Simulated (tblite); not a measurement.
**Geometry relaxation of C4H4O2Si (part 1 of 2)**

C4H4O2Si, computed with GFN2-xTB geometry optimisation, gas phase (tblite 0.8.0).

It belongs to a series of runs on one base structure; here: constitutional isomer.

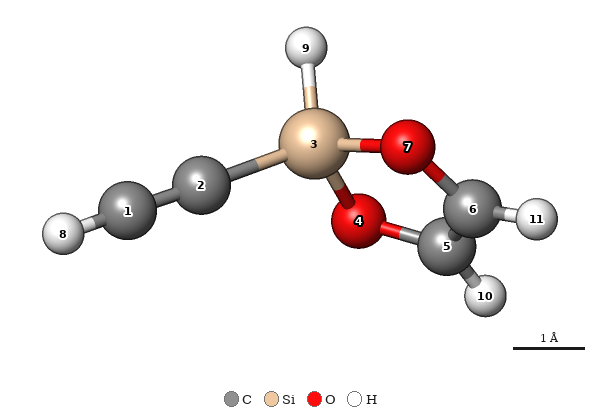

Figure 1. The input geometry (ball-and-stick view, seen at a tilt; atoms are numbered from 1 in the order of the input). Bond lengths as drawn: C–C 1.21 to 1.33 Å, C–H 1.06 to 1.08 Å, C–O 1.38 to 1.39 Å, C–Si 1.86 Å, H–Si 1.48 Å and O–Si 1.70 to 1.71 Å.

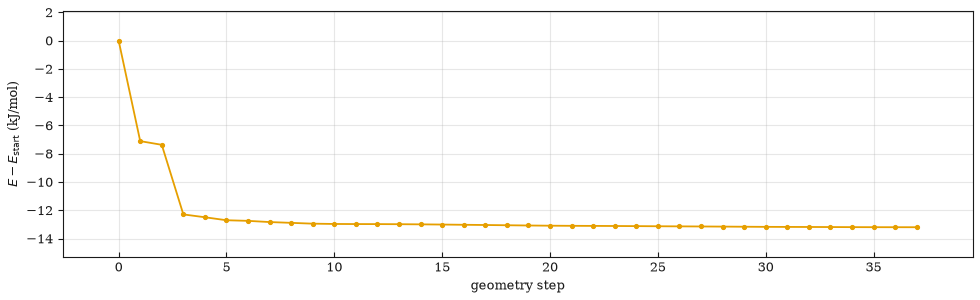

Figure 2. Progress of the relaxation, step by step (steps are counted from 0).

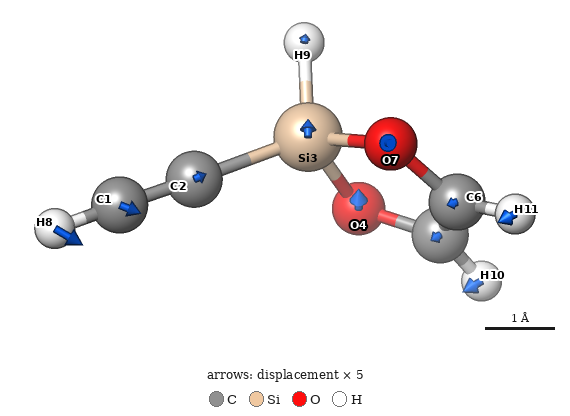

Figure 3. The starting structure with the displacements as blue arrows, magnified 5 times (ball-and-stick view, seen at a tilt). The two geometries are laid on each other by the best rigid fit. H8 moves most after the best rigid fit: 0.098 Å. Largest moves by element: H 0.098 Å, O 0.075 Å, C 0.069 Å, Si 0.058 Å. Among the contacts that change: Si3–O4 1.708 → 1.660 Å, Si3–O7 1.703 → 1.660 Å, Si3–H9 1.483 → 1.453 Å, C6–O7 1.392 → 1.367 Å. Among the angles that change: Si3–O7–C6 105.2° → 109.1°, O4–Si3–O7 97.2° → 94.1°, O4–C5–C6 116.7° → 113.8°. After 37 geometry steps the energy has fallen by 13.2 kJ/mol. The largest force component goes from 1.3 to 0.005 eV/Å. (Atoms are counted from 1 in the order of the input.)

These pictures come from the run below.

The input
```
{"job": {"kind": "relax", "xc": "GFN2-xTB", "basis": "xTB"}, "charge": 0, "multiplicity": 1}
C      3.078800    -0.240300    -0.474500
C      1.969400    -0.356700    -0.007100
Si     0.275100    -0.554900     0.744700
O     -0.911100    -1.000800    -0.400200
C     -1.842600     0.019200    -0.366500
C     -1.595500     1.025900     0.462500
O     -0.428300     0.923600     1.213900
H      4.047900    -0.121100    -0.893600
H      0.261800    -1.504500     1.883800
H     -2.677900    -0.104400    -1.042500
H     -2.172100     1.916700     0.638300
```

The first line tells a small driver script what to run in tblite; the rest is the geometry in Å.

Run as:
```bash
OMP_NUM_THREADS=1 python <driver script> task.json out
```

Log
```
step      E/eV     max force
  0    -556.37492    1.762
  1    -556.44859    1.155
  2    -556.45130    3.031
  3    -556.50231    0.513
  4    -556.50440    0.420
  5    -556.50659    0.087
  6    -556.50704    0.061
  7    -556.50792    0.080
  8    -556.50850    0.093
  9    -556.50910    0.071
 10    -556.50932    0.027
 11    -556.50939    0.017
 12    -556.50942    0.018
 13    -556.50949    0.023
 14    -556.50960    0.032
 15    -556.50975    0.040
 16    -556.50992    0.044
 17    -556.51008    0.040
 18    -556.51026    0.034
 19    -556.51044    0.038
 20    -556.51059    0.027
 21    -556.51068    0.022
 22    -556.51074    0.020
 23    -556.51081    0.022
 24    -556.51090    0.027
 25    -556.51100    0.031
 26    -556.51108    0.034
 27    -556.51116    0.033
 28    -556.51125    0.028
 29    -556.51135    0.030
 30    -556.51144    0.023
 31    -556.51149    0.022
 32    -556.51153    0.023
 33    -556.51158    0.024
 34    -556.51164    0.019
 35    -556.51168    0.013
 36    -556.51170    0.010
 37    -556.51171    0.008
```

Trajectory as extended XYZ (Å, eV, eV/Å), 38 frames, from step=0 to step=37
```
11
Properties=species:S:1:pos:R:3:forces:R:3 step=0 energy=-556.37492
C     3.0788   -0.2403   -0.4745   -0.4880  -0.0090   0.1810
C     1.9694   -0.3567   -0.0071    0.3310   0.1080  -0.2210
Si    0.2751   -0.5549    0.7447   -0.1680  -0.0820   0.1310
O    -0.9111   -1.0008   -0.4002    0.4660   1.2310   1.1330
C    -1.8426    0.0192   -0.3665   -0.0200  -0.2280  -0.2620
C    -1.5955    1.0259    0.4625    0.4000   0.0140   0.3060
O    -0.4283    0.9236    1.2139   -0.3340  -1.2840  -1.1600
H     4.0479   -0.1211   -0.8936   -0.3450  -0.0690   0.1630
H     0.2618   -1.5045    1.8838   -0.0310   0.3460  -0.4090
H    -2.6779   -0.1044   -1.0425    0.1810   0.0950   0.2010
H    -2.1721    1.9167    0.6383    0.0080  -0.1220  -0.0640
11
Properties=species:S:1:pos:R:3:forces:R:3 step=1 energy=-556.44859
C     3.0718   -0.2404   -0.4719    0.8570   0.1310  -0.3840
C     1.9741   -0.3552   -0.0103   -1.0840  -0.0520   0.3960
Si    0.2726   -0.5561    0.7466    0.2220  -0.1080   0.0070
O    -0.9044   -0.9832   -0.3840    0.3980   0.6560   0.7120
C    -1.8429    0.0159   -0.3702    0.0590   0.4060   0.2250
C    -1.5898    1.0261    0.4669   -0.1290  -0.2840  -0.2730
O    -0.4331    0.9053    1.1974   -0.0280  -0.8230  -0.6200
H     4.0429   -0.1221   -0.8913   -0.3900  -0.0720   0.1800
H     0.2614   -1.4996    1.8780   -0.0160   0.2360  -0.2750
H    -2.6753   -0.1031   -1.0396    0.0510   0.0230   0.0550
H    -2.1720    1.9150    0.6374    0.0590  -0.1130  -0.0240
11
Properties=species:S:1:pos:R:3:forces:R:3 step=2 energy=-556.45130
C     3.0814   -0.2376   -0.4769   -2.7860  -0.2730   1.1620
C     1.9563   -0.3543   -0.0057    2.0110   0.2520  -0.8740
Si    0.2743   -0.5601    0.7493    0.6020  -0.2410   0.0720
O    -0.8863   -0.9444   -0.3458   -0.1480  -0.5350  -0.4540
C    -1.8419    0.0205   -0.3703   -0.0610   0.3960   0.1670
C    -1.5849    1.0200    0.4668   -0.6960   0.1490  -0.4200
O    -0.4402    0.8617    1.1608    0.3560   0.4860   0.5470
H     4.0274   -0.1250   -0.8841    0.5650   0.0520  -0.2400
H     0.2604   -1.4875    1.8638    0.0180  -0.0670   0.0890
H    -2.6706   -0.1007   -1.0345   -0.0390  -0.0900  -0.0930
H    -2.1705    1.9101    0.6356    0.1770  -0.1280   0.0450
11
Properties=species:S:1:pos:R:3:forces:R:3 step=3 energy=-556.50231
C     3.0671   -0.2392   -0.4708    0.3680   0.0670  -0.1700
C     1.9658   -0.3534   -0.0094   -0.4840  -0.0120   0.1700
Si    0.2803   -0.5614    0.7489    0.2800  -0.0530  -0.0240
O    -0.8900   -0.9559   -0.3559   -0.0660  -0.0250  -0.0700
C    -1.8421    0.0259   -0.3667   -0.1160  -0.3450  -0.3620
C    -1.5931    1.0204    0.4609    0.0410   0.4040   0.2710
O    -0.4353    0.8728    1.1719    0.0110   0.0880   0.0290
H     4.0331   -0.1243   -0.8866   -0.1880  -0.0380   0.0850
H     0.2607   -1.4900    1.8669    0.0200  -0.0170   0.0190
H    -2.6721   -0.1020   -1.0365    0.0670  -0.0370   0.0200
H    -2.1692    1.9098    0.6363    0.0670  -0.0310   0.0330
11
Properties=species:S:1:pos:R:3:forces:R:3 step=4 energy=-556.50440
C     3.0683   -0.2388   -0.4715   -0.1010   0.0160   0.0270
C     1.9632   -0.3533   -0.0085    0.0330   0.0410  -0.0490
Si    0.2841   -0.5620    0.7484   -0.0200   0.0060  -0.0030
O    -0.8923   -0.9595   -0.3600    0.0650   0.0600   0.0710
C    -1.8437    0.0212   -0.3714    0.1440   0.2700   0.2300
C    -1.5933    1.0262    0.4643    0.0440  -0.3540  -0.2210
O    -0.4344    0.8776    1.1754    0.0200  -0.0820  -0.0830
H     4.0324   -0.1245   -0.8863   -0.1210  -0.0290   0.0550
H     0.2611   -1.4912    1.8683    0.0220   0.0050  -0.0110
H    -2.6716   -0.1027   -1.0367   -0.0540  -0.0560  -0.0790
H    -2.1683    1.9097    0.6369   -0.0330   0.1220   0.0610
11
Properties=species:S:1:pos:R:3:forces:R:3 step=5 energy=-556.50659
C     3.0674   -0.2386   -0.4713   -0.0830   0.0160   0.0210
C     1.9628   -0.3528   -0.0089   -0.0150   0.0340  -0.0260
Si    0.2844   -0.5623    0.7486    0.0190  -0.0060  -0.0030
O    -0.8910   -0.9570   -0.3575    0.0280  -0.0110  -0.0030
C    -1.8426    0.0233   -0.3700    0.0210   0.0300  -0.0090
C    -1.5926    1.0235    0.4628    0.0020  -0.0070  -0.0250
O    -0.4346    0.8748    1.1728    0.0410  -0.0020  -0.0120
H     4.0305   -0.1250   -0.8854   -0.0740  -0.0220   0.0340
H     0.2612   -1.4906    1.8675    0.0240  -0.0120   0.0100
H    -2.6717   -0.1031   -1.0371    0.0070  -0.0460  -0.0300
H    -2.1684    1.9105    0.6374    0.0300   0.0260   0.0420
11
Properties=species:S:1:pos:R:3:forces:R:3 step=6 energy=-556.50704
C     3.0662   -0.2382   -0.4711   -0.0440   0.0180   0.0050
C     1.9620   -0.3522   -0.0092   -0.0540   0.0280  -0.0070
Si    0.2851   -0.5625    0.7486    0.0000  -0.0070   0.0050
O    -0.8902   -0.9566   -0.3570    0.0100  -0.0160  -0.0200
C    -1.8422    0.0238   -0.3702    0.0120  -0.0100  -0.0350
C    -1.5924    1.0234    0.4624    0.0140   0.0280   0.0050
O    -0.4340    0.8741    1.1720    0.0290   0.0180  -0.0040
H     4.0287   -0.1254   -0.8846   -0.0480  -0.0170   0.0220
H     0.2617   -1.4906    1.8674    0.0250  -0.0140   0.0120
H    -2.6715   -0.1039   -1.0375    0.0190  -0.0410  -0.0210
H    -2.1679    1.9109    0.6382    0.0370   0.0130   0.0370
11
Properties=species:S:1:pos:R:3:forces:R:3 step=7 energy=-556.50792
C     3.0625   -0.2369   -0.4705   -0.0040   0.0160  -0.0090
C     1.9587   -0.3501   -0.0100   -0.0770   0.0190   0.0090
Si    0.2863   -0.5632    0.7487   -0.0670  -0.0090   0.0270
O    -0.8887   -0.9565   -0.3569   -0.0100  -0.0110  -0.0320
C    -1.8408    0.0246   -0.3716   -0.0050  -0.0500  -0.0550
C    -1.5915    1.0235    0.4616    0.0240   0.0650   0.0330
O    -0.4319    0.8738    1.1706    0.0030   0.0340  -0.0010
H     4.0240   -0.1269   -0.8824    0.0170  -0.0050  -0.0080
H     0.2633   -1.4912    1.8678    0.0240  -0.0140   0.0110
H    -2.6706   -0.1069   -1.0393    0.0450  -0.0250   0.0040
H    -2.1657    1.9123    0.6409    0.0500  -0.0200   0.0200
11
Properties=species:S:1:pos:R:3:forces:R:3 step=8 energy=-556.50850
C     3.0592   -0.2357   -0.4700    0.0150   0.0130  -0.0160
C     1.9553   -0.3481   -0.0106   -0.0710   0.0130   0.0130
Si    0.2858   -0.5638    0.7493   -0.0850  -0.0120   0.0360
O    -0.8878   -0.9567   -0.3575   -0.0220   0.0000  -0.0280
C    -1.8397    0.0251   -0.3730   -0.0030  -0.0410  -0.0340
C    -1.5905    1.0240    0.4610    0.0260   0.0450   0.0220
O    -0.4302    0.8742    1.1696   -0.0160   0.0320  -0.0020
H     4.0207   -0.1281   -0.8809    0.0400   0.0030  -0.0210
H     0.2650   -1.4919    1.8684    0.0200  -0.0130   0.0100
H    -2.6693   -0.1096   -1.0406    0.0490  -0.0120   0.0120
H    -2.1633    1.9133    0.6434    0.0460  -0.0280   0.0080
11
Properties=species:S:1:pos:R:3:forces:R:3 step=9 energy=-556.50910
C     3.0552   -0.2340   -0.4696    0.0130   0.0060  -0.0130
C     1.9506   -0.3455   -0.0114   -0.0310   0.0080   0.0050
Si    0.2837   -0.5647    0.7507   -0.0630  -0.0120   0.0300
O    -0.8870   -0.9572   -0.3589   -0.0220   0.0090  -0.0090
C    -1.8381    0.0254   -0.3747   -0.0020  -0.0130  -0.0010
C    -1.5888    1.0248    0.4602    0.0170   0.0110  -0.0050
O    -0.4284    0.8754    1.1685   -0.0270   0.0120  -0.0010
H     4.0175   -0.1294   -0.8795    0.0370   0.0080  -0.0220
H     0.2675   -1.4932    1.8694    0.0100  -0.0120   0.0100
H    -2.6670   -0.1131   -1.0422    0.0390   0.0060   0.0120
H    -2.1597    1.9142    0.6465    0.0300  -0.0240  -0.0080
11
Properties=species:S:1:pos:R:3:forces:R:3 step=10 energy=-556.50932
C     3.0536   -0.2333   -0.4696    0.0040   0.0030  -0.0090
C     1.9484   -0.3443   -0.0118   -0.0050   0.0060  -0.0010
Si    0.2817   -0.5652    0.7517   -0.0200  -0.0090   0.0160
O    -0.8871   -0.9574   -0.3596   -0.0130   0.0060   0.0050
C    -1.8374    0.0255   -0.3753    0.0000   0.0030   0.0130
C    -1.5879    1.0251    0.4596    0.0080  -0.0050  -0.0160
O    -0.4281    0.8762    1.1682   -0.0200  -0.0040   0.0040
H     4.0168   -0.1298   -0.8793    0.0120   0.0080  -0.0130
H     0.2686   -1.4939    1.8700    0.0030  -0.0120   0.0120
H    -2.6654   -0.1144   -1.0426    0.0200   0.0130   0.0010
H    -2.1577    1.9141    0.6476    0.0120  -0.0090  -0.0130
11
Properties=species:S:1:pos:R:3:forces:R:3 step=11 energy=-556.50939
C     3.0534   -0.2331   -0.4698   -0.0040   0.0020  -0.0050
C     1.9480   -0.3440   -0.0118    0.0040   0.0050  -0.0030
Si    0.2808   -0.5654    0.7522    0.0040  -0.0060   0.0070
O    -0.8874   -0.9574   -0.3597   -0.0040  -0.0020   0.0110
C    -1.8374    0.0255   -0.3751    0.0000   0.0040   0.0090
C    -1.5876    1.0252    0.4592    0.0040  -0.0030  -0.0130
O    -0.4285    0.8763    1.1684   -0.0090  -0.0110   0.0090
H     4.0171   -0.1296   -0.8796   -0.0050   0.0070  -0.0060
H     0.2688   -1.4943    1.8704    0.0010  -0.0110   0.0120
H    -2.6647   -0.1143   -1.0427    0.0070   0.0120  -0.0080
H    -2.1571    1.9139    0.6475    0.0040   0.0030  -0.0130
11
Properties=species:S:1:pos:R:3:forces:R:3 step=12 energy=-556.50942
C     3.0534   -0.2331   -0.4700   -0.0070   0.0020  -0.0040
C     1.9480   -0.3438   -0.0119    0.0040   0.0040  -0.0030
Si    0.2805   -0.5656    0.7526    0.0140  -0.0050   0.0030
O    -0.8877   -0.9574   -0.3595    0.0000  -0.0080   0.0130
C    -1.8374    0.0255   -0.3750    0.0010   0.0010   0.0020
C    -1.5875    1.0252    0.4589    0.0020   0.0010  -0.0060
O    -0.4289    0.8761    1.1686   -0.0020  -0.0130   0.0120
H     4.0173   -0.1294   -0.8799   -0.0120   0.0060  -0.0030
H     0.2689   -1.4946    1.8708    0.0000  -0.0090   0.0100
H    -2.6643   -0.1139   -1.0427    0.0000   0.0110  -0.0130
H    -2.1569    1.9137    0.6471   -0.0010   0.0100  -0.0120
11
Properties=species:S:1:pos:R:3:forces:R:3 step=13 energy=-556.50949
C     3.0532   -0.2328   -0.4705   -0.0090   0.0030  -0.0020
C     1.9478   -0.3434   -0.0120    0.0020   0.0020   0.0000
Si    0.2802   -0.5662    0.7533    0.0200  -0.0040   0.0000
O    -0.8881   -0.9576   -0.3589    0.0060  -0.0170   0.0150
C    -1.8374    0.0254   -0.3747    0.0030  -0.0040  -0.0090
C    -1.5870    1.0254    0.4583    0.0010   0.0070   0.0070
O    -0.4297    0.8755    1.1693    0.0090  -0.0130   0.0150
H     4.0171   -0.1289   -0.8805   -0.0190   0.0050  -0.0010
H     0.2691   -1.4955    1.8716    0.0000  -0.0040   0.0040
H    -2.6635   -0.1131   -1.0433   -0.0080   0.0080  -0.0180
H    -2.1563    1.9138    0.6462   -0.0040   0.0180  -0.0110
11
Properties=species:S:1:pos:R:3:forces:R:3 step=14 energy=-556.50960
C     3.0523   -0.2322   -0.4713   -0.0100   0.0030   0.0000
C     1.9471   -0.3424   -0.0123   -0.0030  -0.0030   0.0050
Si    0.2800   -0.5673    0.7548    0.0200  -0.0020  -0.0020
O    -0.8887   -0.9582   -0.3575    0.0100  -0.0260   0.0150
C    -1.8373    0.0253   -0.3745    0.0070  -0.0080  -0.0220
C    -1.5861    1.0258    0.4572   -0.0020   0.0090   0.0240
O    -0.4306    0.8742    1.1706    0.0180  -0.0100   0.0180
H     4.0163   -0.1280   -0.8814   -0.0220   0.0050  -0.0010
H     0.2696   -1.4971    1.8733    0.0000   0.0040  -0.0050
H    -2.6620   -0.1118   -1.0446   -0.0120   0.0050  -0.0220
H    -2.1551    1.9143    0.6446   -0.0060   0.0230  -0.0100
11
Properties=species:S:1:pos:R:3:forces:R:3 step=15 energy=-556.50975
C     3.0505   -0.2310   -0.4726   -0.0100   0.0030   0.0020
C     1.9456   -0.3408   -0.0126   -0.0080  -0.0110   0.0120
Si    0.2798   -0.5691    0.7571    0.0110   0.0010  -0.0030
O    -0.8894   -0.9596   -0.3551    0.0080  -0.0300   0.0140
C    -1.8366    0.0252   -0.3745    0.0140  -0.0080  -0.0310
C    -1.5846    1.0265    0.4558   -0.0050   0.0040   0.0390
O    -0.4318    0.8721    1.1729    0.0220  -0.0030   0.0160
H     4.0144   -0.1267   -0.8828   -0.0210   0.0070  -0.0040
H     0.2706   -1.4995    1.8758    0.0000   0.0130  -0.0160
H    -2.6598   -0.1099   -1.0472   -0.0100   0.0010  -0.0190
H    -2.1532    1.9156    0.6422   -0.0030   0.0220  -0.0100
11
Properties=species:S:1:pos:R:3:forces:R:3 step=16 energy=-556.50992
C     3.0480   -0.2296   -0.4740   -0.0080   0.0030   0.0040
C     1.9436   -0.3390   -0.0129   -0.0090  -0.0190   0.0180
Si    0.2797   -0.5712    0.7597   -0.0040   0.0050  -0.0030
O    -0.8900   -0.9617   -0.3522    0.0000  -0.0240   0.0110
C    -1.8356    0.0251   -0.3751    0.0200  -0.0020  -0.0290
C    -1.5830    1.0271    0.4547   -0.0090  -0.0080   0.0420
O    -0.4326    0.8697    1.1757    0.0160   0.0050   0.0100
H     4.0116   -0.1251   -0.8843   -0.0150   0.0090  -0.0090
H     0.2719   -1.5021    1.8784    0.0010   0.0200  -0.0240
H    -2.6573   -0.1079   -1.0505    0.0020  -0.0010  -0.0090
H    -2.1507    1.9174    0.6394    0.0070   0.0120  -0.0120
```

Time and hardware: the GFN2-xTB geometry optimisation behind this (11 atoms in its input) took 0.31 s of wall time on one thread of Arm Neoverse N1, with a peak memory of 0.18 GiB. The host was shared, so the time is rough.
